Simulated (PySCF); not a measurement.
## Geometry relaxation, with input and output: Si4H8O4

The run: geometry relaxation of Si4H8O4. Method and program: PBE0-D3(BJ)/def2-SVP geometry optimisation, gas phase (PySCF 2.14.0).

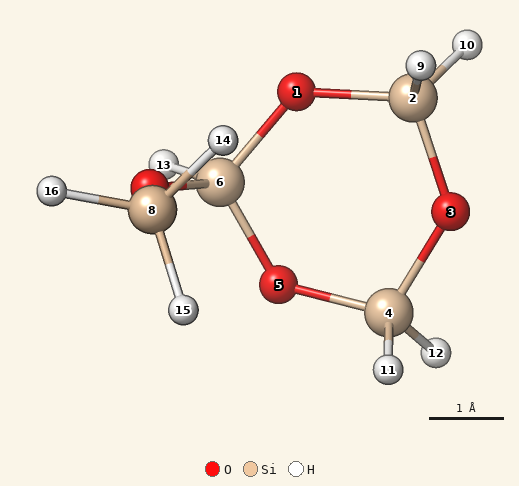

**Figure 1.** The starting structure (ball-and-stick view, seen at a tilt; atoms are numbered from 1 in the order of the input). Bond lengths as drawn: H–Si 1.43 to 1.49 Å and O–Si 1.61 to 1.64 Å.

Input:
```
{"job": {"xc": "PBE0", "basis": "def2-SVP", "d3": "d3bj", "grid": 2, "kind": "geom", "shake": 0.01}, "charge": 0, "multiplicity": 1}
O     -0.730972    -1.540720     0.089916
Si    -1.671309    -0.768406     1.195552
O     -1.920958     0.776514     0.733718
Si    -1.321382     1.595188    -0.558093
O     -0.492414     0.580755    -1.501803
Si     0.077732    -0.888644    -1.161178
O      1.642554    -0.785239    -0.747456
Si     2.649908    -0.053153     0.306745
H     -0.925520    -0.712918     2.468408
H     -2.958666    -1.432888     1.164680
H     -0.474670     2.625812    -0.038964
H     -2.506578     1.963848    -1.344071
H     -0.108687    -1.726967    -2.324040
H      2.200068    -0.354088     1.690903
H      2.620101     1.376018     0.075813
H      3.909342    -0.666427    -0.027986
```

The first line tells a small driver script what to run in PySCF; the rest is the geometry in Å.

Machine: 1 CPU thread, shared host.

Run as:
```bash
OMP_NUM_THREADS=1 python <driver script> task.json out
```

The program's output:
```
step   0  E = -1462.60997142  max force = 0.032852
step   1  E = -1462.62632668  max force = 0.010326
step   2  E = -1462.62717827  max force = 0.002561
step   3  E = -1462.62728816  max force = 0.001079
step   4  E = -1462.62731319  max force = 0.000524
step   5  E = -1462.62734918  max force = 0.000836
step   6  E = -1462.62739076  max force = 0.001742
step   7  E = -1462.62743688  max force = 0.002179
step   8  E = -1462.62747907  max force = 0.001451
step   9  E = -1462.62749906  max force = 0.000309
step  10  E = -1462.62750600  max force = 0.000329
optimisation converged
```

Trajectory as extended XYZ (Å, eV, eV/Å), 11 frames, from step=0 to step=10:
```
16
Properties=species:S:1:pos:R:3:forces:R:3 step=0 energy=-39799.64453
O    -0.7310   -1.5407    0.0899   -0.2034  -0.2731   0.2609
Si   -1.6713   -0.7684    1.1955    0.0297  -0.3714   0.7350
O    -1.9210    0.7765    0.7337   -0.0471   0.3892   0.1903
Si   -1.3214    1.5952   -0.5581   -1.6893   0.6056   0.0128
O    -0.4924    0.5808   -1.5018    0.4164   0.3368  -0.8151
Si    0.0777   -0.8886   -1.1612    0.8316  -1.3346  -0.6849
O     1.6425   -0.7852   -0.7475   -0.3685  -0.3578  -0.6766
Si    2.6499   -0.0532    0.3068   -0.1883  -0.3870   0.4579
H    -0.9255   -0.7129    2.4684   -0.0979  -0.2072   0.3063
H    -2.9587   -1.4329    1.1647   -0.6134  -0.4256   0.3588
H    -0.4747    2.6258   -0.0390    0.6275   0.9793   0.1946
H    -2.5066    1.9639   -1.3441   -0.1252   0.5812  -0.1838
H    -0.1087   -1.7270   -2.3240    0.0936  -0.3676  -0.4793
H     2.2001   -0.3541    1.6909    0.0913   0.0444   0.2198
H     2.6201    1.3760    0.0758    0.1181   0.9301  -0.0321
H     3.9093   -0.6664   -0.0280    1.1248  -0.1423   0.1353
16
Properties=species:S:1:pos:R:3:forces:R:3 step=1 energy=-39800.08958
O    -0.7659   -1.5408    0.0942   -0.0605   0.1409   0.0301
Si   -1.7380   -0.7957    1.2280    0.2349   0.1516  -0.2769
O    -1.9744    0.7762    0.7322    0.1017   0.0119  -0.0127
Si   -1.3956    1.6434   -0.5693   -0.3933  -0.5310   0.0437
O    -0.5184    0.5852   -1.5029    0.1167   0.0754   0.0132
Si    0.0887   -0.9217   -1.1861   -0.0382  -0.0685   0.1520
O     1.6716   -0.8168   -0.7778    0.0285   0.0268  -0.0491
Si    2.7308   -0.0840    0.2772   -0.3027  -0.2215  -0.0408
H    -1.0225   -0.7773    2.5288   -0.0920  -0.0699   0.0759
H    -3.0413   -1.4873    1.2514   -0.1211  -0.1071   0.1373
H    -0.5257    2.7172   -0.0704    0.1451   0.2970   0.0313
H    -2.5555    2.1002   -1.3693    0.0235   0.1991  -0.0226
H    -0.0637   -1.7775   -2.3640    0.0386  -0.0991  -0.1128
H     2.3085   -0.3660    1.6808    0.0347   0.0030   0.0410
H     2.7209    1.3803    0.0575    0.0395   0.2304  -0.0249
H     4.0690   -0.6467    0.0119    0.2446  -0.0390   0.0153
16
Properties=species:S:1:pos:R:3:forces:R:3 step=2 energy=-39800.11275
O    -0.7712   -1.5380    0.0953   -0.0316   0.1066   0.0124
Si   -1.7481   -0.7986    1.2258    0.0580  -0.0076  -0.0934
O    -1.9867    0.7728    0.7341    0.0405   0.0104  -0.0496
Si   -1.4101    1.6376   -0.5673   -0.0629  -0.1317   0.0447
O    -0.5175    0.5857   -1.4971    0.0355   0.0292   0.0378
Si    0.0885   -0.9247   -1.1838   -0.0388  -0.0726  -0.0055
O     1.6738   -0.8214   -0.7826    0.0458   0.0260   0.0022
Si    2.7389   -0.0885    0.2663   -0.0600  -0.0260  -0.0249
H    -1.0534   -0.7937    2.5393   -0.0436  -0.0243   0.0239
H    -3.0531   -1.5041    1.2697    0.0045  -0.0125   0.0465
H    -0.5319    2.7268   -0.0693   -0.0170   0.0510  -0.0221
H    -2.5507    2.1395   -1.3739    0.0226   0.0514   0.0160
H    -0.0524   -1.7875   -2.3674    0.0137  -0.0015   0.0156
H     2.3287   -0.3588    1.6775    0.0104  -0.0065  -0.0037
H     2.7390    1.3876    0.0421    0.0143   0.0002  -0.0081
H     4.0950   -0.6460    0.0133    0.0087   0.0078   0.0081
16
Properties=species:S:1:pos:R:3:forces:R:3 step=3 energy=-39800.11574
O    -0.7719   -1.5319    0.0971    0.0023   0.0555   0.0137
Si   -1.7550   -0.8012    1.2248   -0.0035  -0.0367  -0.0124
O    -1.9959    0.7695    0.7340    0.0154   0.0034  -0.0223
Si   -1.4167    1.6362   -0.5625    0.0064  -0.0073   0.0059
O    -0.5133    0.5902   -1.4893    0.0223   0.0186   0.0381
Si    0.0907   -0.9226   -1.1809   -0.0209  -0.0323  -0.0196
O     1.6780   -0.8227   -0.7851    0.0063   0.0078  -0.0033
Si    2.7478   -0.0911    0.2579    0.0092   0.0134  -0.0035
H    -1.0786   -0.8024    2.5480   -0.0051  -0.0028   0.0031
H    -3.0564   -1.5149    1.2727    0.0069   0.0034   0.0037
H    -0.5494    2.7376   -0.0651   -0.0161  -0.0078  -0.0107
H    -2.5487    2.1515   -1.3720   -0.0044   0.0015   0.0031
H    -0.0475   -1.7872   -2.3633   -0.0048   0.0025   0.0080
H     2.3422   -0.3533    1.6717   -0.0021  -0.0041  -0.0024
H     2.7595    1.3846    0.0254    0.0016  -0.0175  -0.0021
H     4.1037   -0.6536    0.0087   -0.0136   0.0025   0.0006
16
Properties=species:S:1:pos:R:3:forces:R:3 step=4 energy=-39800.11642
O    -0.7701   -1.5265    0.0994    0.0196   0.0195   0.0139
Si   -1.7590   -0.8035    1.2253   -0.0171  -0.0229   0.0066
O    -2.0025    0.7667    0.7343    0.0028   0.0013  -0.0016
Si   -1.4217    1.6369   -0.5581   -0.0007   0.0150  -0.0114
O    -0.5093    0.5964   -1.4818    0.0260   0.0148   0.0269
Si    0.0924   -0.9185   -1.1787   -0.0137  -0.0150  -0.0157
O     1.6810   -0.8225   -0.7871   -0.0105   0.0004  -0.0112
Si    2.7557   -0.0932    0.2519    0.0152   0.0095   0.0053
H    -1.0906   -0.8053    2.5527    0.0051   0.0012  -0.0032
H    -3.0573   -1.5226    1.2705    0.0018   0.0045  -0.0070
H    -0.5640    2.7443   -0.0581   -0.0033  -0.0110  -0.0018
H    -2.5518    2.1514   -1.3711   -0.0063  -0.0109   0.0011
H    -0.0490   -1.7822   -2.3609   -0.0084   0.0027   0.0008
H     2.3495   -0.3484    1.6668   -0.0026  -0.0001  -0.0013
H     2.7774    1.3807    0.0124   -0.0006  -0.0075  -0.0004
H     4.1077   -0.6649    0.0046   -0.0072  -0.0015  -0.0011
16
Properties=species:S:1:pos:R:3:forces:R:3 step=5 energy=-39800.11740
O    -0.7639   -1.5149    0.1057    0.0430  -0.0360   0.0152
Si   -1.7667   -0.8086    1.2273   -0.0296   0.0100   0.0189
O    -2.0187    0.7604    0.7366   -0.0155  -0.0014   0.0290
Si   -1.4348    1.6396   -0.5473   -0.0168   0.0278  -0.0290
O    -0.5007    0.6125   -1.4632    0.0326   0.0082   0.0071
Si    0.0956   -0.9072   -1.1734   -0.0092   0.0082  -0.0091
O     1.6871   -0.8213   -0.7921   -0.0236  -0.0046  -0.0186
Si    2.7746   -0.0991    0.2379    0.0119  -0.0034   0.0122
H    -1.1117   -0.8092    2.5614    0.0147   0.0036  -0.0084
H    -3.0583   -1.5396    1.2630   -0.0054   0.0036  -0.0156
H    -0.5981    2.7581   -0.0394    0.0134  -0.0064   0.0089
H    -2.5628    2.1445   -1.3699   -0.0061  -0.0196  -0.0007
H    -0.0564   -1.7661   -2.3574   -0.0105   0.0023  -0.0091
H     2.3663   -0.3358    1.6554   -0.0015   0.0055   0.0005
H     2.8208    1.3707   -0.0171   -0.0015   0.0083   0.0010
H     4.1161   -0.6951   -0.0056    0.0042  -0.0060  -0.0025
16
Properties=species:S:1:pos:R:3:forces:R:3 step=6 energy=-39800.11853
O    -0.7513   -1.4975    0.1181    0.0613  -0.0896   0.0185
Si   -1.7777   -0.8170    1.2318   -0.0375   0.0475   0.0208
O    -2.0471    0.7499    0.7428   -0.0316  -0.0056   0.0554
Si   -1.4596    1.6444   -0.5279   -0.0302   0.0305  -0.0374
O    -0.4877    0.6410   -1.4297    0.0363   0.0006  -0.0157
Si    0.0999   -0.8862   -1.1638   -0.0085   0.0255  -0.0043
O     1.6963   -0.8182   -0.8018   -0.0256  -0.0021  -0.0207
Si    2.8071   -0.1098    0.2127    0.0021  -0.0185   0.0151
H    -1.1406   -0.8142    2.5744    0.0200   0.0042  -0.0106
H    -3.0578   -1.5681    1.2495   -0.0107   0.0017  -0.0191
H    -0.6571    2.7799   -0.0053    0.0244   0.0017   0.0160
H    -2.5847    2.1276   -1.3678   -0.0040  -0.0211  -0.0013
H    -0.0726   -1.7337   -2.3531   -0.0105   0.0023  -0.0164
H     2.3961   -0.3119    1.6348    0.0006   0.0104   0.0017
H     2.8963    1.3522   -0.0685   -0.0004   0.0215   0.0009
H     4.1290   -0.7496   -0.0241    0.0140  -0.0089  -0.0029
16
Properties=species:S:1:pos:R:3:forces:R:3 step=7 energy=-39800.11979
O    -0.7324   -1.4786    0.1365    0.0593  -0.1120   0.0197
Si   -1.7886   -0.8279    1.2392   -0.0333   0.0699   0.0100
O    -2.0835    0.7360    0.7547   -0.0331  -0.0105   0.0603
Si   -1.4934    1.6500   -0.5009   -0.0310   0.0180  -0.0300
O    -0.4738    0.6778   -1.3836    0.0331  -0.0028  -0.0313
Si    0.1036   -0.8583   -1.1505   -0.0103   0.0287   0.0001
O     1.7059   -0.8125   -0.8165   -0.0144   0.0069  -0.0161
Si    2.8481   -0.1231    0.1768   -0.0111  -0.0272   0.0122
H    -1.1698   -0.8206    2.5902    0.0170   0.0028  -0.0077
H    -3.0537   -1.6042    1.2328   -0.0113  -0.0005  -0.0143
H    -0.7332    2.8051    0.0404    0.0230   0.0094   0.0155
H    -2.6149    2.1018   -1.3631   -0.0013  -0.0132  -0.0005
H    -0.0978   -1.6872   -2.3487   -0.0078   0.0019  -0.0159
H     2.4362   -0.2751    1.6049    0.0025   0.0119   0.0015
H     2.9938    1.3265   -0.1404    0.0016   0.0249  -0.0015
H     4.1422   -0.8209   -0.0496    0.0170  -0.0083  -0.0019
16
Properties=species:S:1:pos:R:3:forces:R:3 step=8 energy=-39800.12094
O    -0.7171   -1.4716    0.1512    0.0312  -0.0746   0.0102
Si   -1.7923   -0.8362    1.2463   -0.0161   0.0531  -0.0023
O    -2.1058    0.7260    0.7680   -0.0132  -0.0101   0.0341
Si   -1.5160    1.6528   -0.4794   -0.0166  -0.0004  -0.0111
O    -0.4666    0.7014   -1.3503    0.0139   0.0022  -0.0228
Si    0.1034   -0.8407   -1.1412   -0.0092   0.0165   0.0056
O     1.7098   -0.8080   -0.8290    0.0054   0.0099  -0.0088
Si    2.8734   -0.1299    0.1478   -0.0170  -0.0188   0.0030
H    -1.1810   -0.8268    2.6005    0.0063  -0.0004  -0.0017
H    -3.0483   -1.6271    1.2232   -0.0058  -0.0020  -0.0037
H    -0.7814    2.8191    0.0738    0.0096   0.0091   0.0064
H    -2.6362    2.0817   -1.3549    0.0007  -0.0009   0.0007
H    -0.1204   -1.6534   -2.3472   -0.0034  -0.0001  -0.0069
H     2.4614   -0.2383    1.5799    0.0017   0.0073   0.0008
H     3.0587    1.3086   -0.2000    0.0026   0.0135  -0.0033
H     4.1470   -0.8688   -0.0664    0.0099  -0.0042  -0.0001
16
Properties=species:S:1:pos:R:3:forces:R:3 step=9 energy=-39800.12148
O    -0.7081   -1.4743    0.1593   -0.0005  -0.0137  -0.0021
Si   -1.7900   -0.8421    1.2520   -0.0004   0.0146  -0.0040
O    -2.1123    0.7201    0.7805    0.0088  -0.0040   0.0021
Si   -1.5256    1.6531   -0.4647    0.0006  -0.0076   0.0045
O    -0.4654    0.7110   -1.3335   -0.0092   0.0007  -0.0048
Si    0.1005   -0.8343   -1.1374   -0.0041   0.0018   0.0096
O     1.7093   -0.8062   -0.8385    0.0159   0.0055  -0.0072
Si    2.8823   -0.1296    0.1281   -0.0108  -0.0017  -0.0022
H    -1.1787   -0.8345    2.6060   -0.0023  -0.0015   0.0022
H    -3.0435   -1.6375    1.2218    0.0009  -0.0018   0.0035
H    -0.7995    2.8234    0.0930   -0.0029   0.0028  -0.0017
H    -2.6471    2.0727   -1.3428    0.0009   0.0053   0.0010
H    -0.1365   -1.6375   -2.3478    0.0005  -0.0007   0.0015
H     2.4676   -0.2036    1.5617    0.0000   0.0018  -0.0003
H     3.0906    1.3002   -0.2448    0.0025  -0.0011  -0.0031
H     4.1451   -0.8921   -0.0706    0.0001  -0.0003   0.0011
16
Properties=species:S:1:pos:R:3:forces:R:3 step=10 energy=-39800.12167
O    -0.7041   -1.4778    0.1622   -0.0132   0.0147  -0.0063
Si   -1.7865   -0.8468    1.2564    0.0051  -0.0077  -0.0015
O    -2.1111    0.7162    0.7901    0.0153   0.0011  -0.0097
Si   -1.5285    1.6524   -0.4550    0.0071  -0.0052   0.0094
O    -0.4672    0.7137   -1.3264   -0.0169  -0.0030   0.0014
Si    0.0977   -0.8330   -1.1367   -0.0003  -0.0049   0.0119
O     1.7079   -0.8060   -0.8452    0.0132   0.0021  -0.0102
Si    2.8839   -0.1260    0.1153   -0.0030   0.0060  -0.0001
H    -1.1737   -0.8425    2.6098   -0.0038  -0.0006   0.0028
H    -3.0397   -1.6428    1.2246    0.0034  -0.0008   0.0046
H    -0.8035    2.8236    0.1032   -0.0062  -0.0011  -0.0033
H    -2.6523    2.0710   -1.3305    0.0005   0.0044   0.0007
H    -0.1459   -1.6324   -2.3485    0.0021   0.0000   0.0032
H     2.4644   -0.1747    1.5486   -0.0010   0.0005  -0.0010
H     3.1064    1.2965   -0.2777    0.0016  -0.0063  -0.0030
H     4.1408   -0.9025   -0.0678   -0.0039   0.0009   0.0010
```

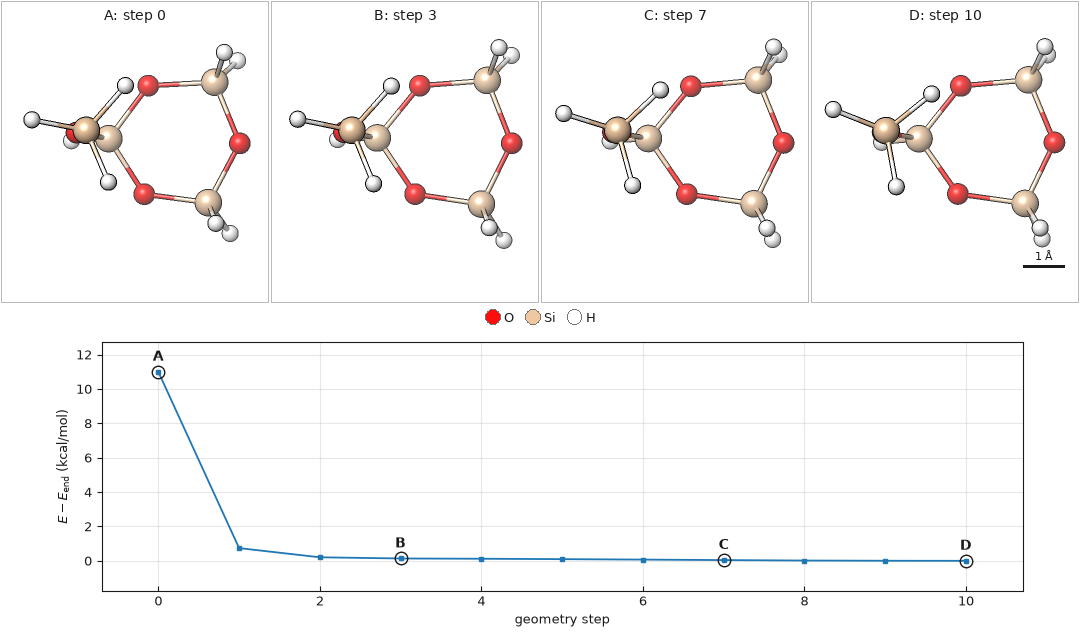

**Figure 2.** Frames of the relaxation (ball-and-stick view, seen at a tilt) above the curves, on which the letters mark them (steps are counted from 0).

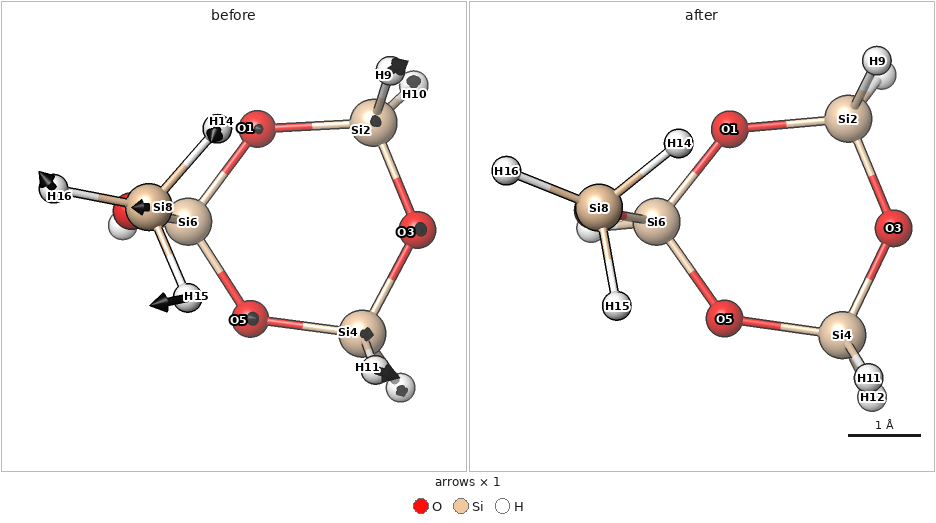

**Figure 3.** Before (left) and after (right) the relaxation, at one scale (ball-and-stick view, seen at a tilt). The black arrows give the displacements, at true length. Over 10 geometry steps the energy falls by 11.0 kcal/mol. The largest force component goes from 1.7 to 0.017 eV/Å. The atom that moves furthest after the best rigid fit is H15 (0.58 Å). Largest moves by element: H 0.58 Å, Si 0.26 Å, O 0.22 Å. Distances before and after: Si4–H11 1.431 → 1.486 Å, Si8–H16 1.440 → 1.489 Å, O5–Si6 1.613 → 1.657 Å, Si2–H10 1.449 → 1.485 Å. Among the angles that change: H9–Si2–H10 119.0° → 111.7°, O7–Si8–H16 101.5° → 108.2°, Si2–O1–Si6 127.8° → 133.1°. (Atoms are counted from 1 in the order of the input.)

Summary:

```csv
quantity,value
outcome,converged
total energy,−1462.627506 hartree
dipole moment,0.55 D
point group,C1
wall time,4.3 min
peak memory,0.85 GiB
```

Hardware: one thread of Arm Neoverse V1. The machine was shared with other jobs.
